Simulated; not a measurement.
For Rn²⁺ in [Xe] 4f14 5d10 6s2 6p4, the spin moment of the 6p shell is fixed at a series of values. Theory: scalar-relativistic Kohn-Sham, PBEsol, spin-polarised, spherical densities, finite nucleus (computed with the in-house radial solver). Wanted, and plotted below: the energy and the exchange splitting.

The energy falls with the moment, to −0.745 eV at M = 2 μB, the largest moment run, in line with Hund's first rule (at fractional spins the functional's fractional-spin error adds to the fall). A fit E = −I M²/4 gives an exchange integral I of about 0.74 eV, and the exchange splitting grows nearly in proportion to M, to 1.50 eV (0.75 eV per μB).

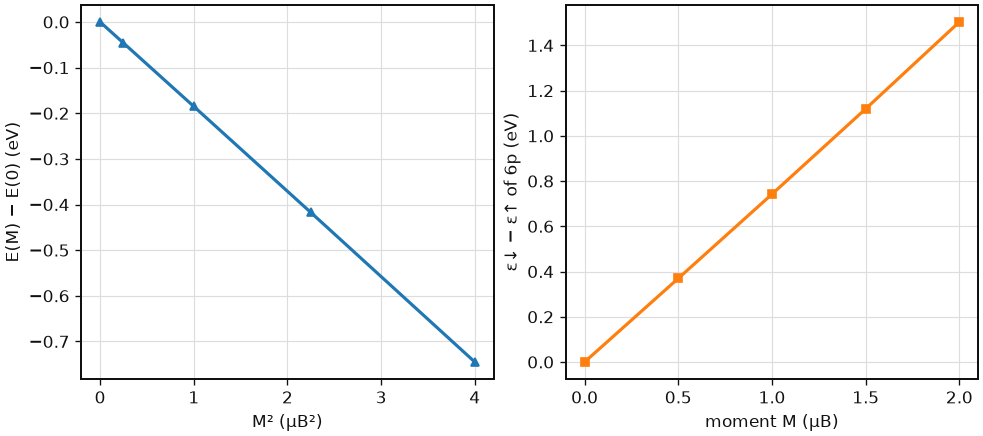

Time and hardware: 5 timed runs behind this needed 0.22 to 0.24 s of wall time each (median 0.23 s), on one thread (processor not recorded).
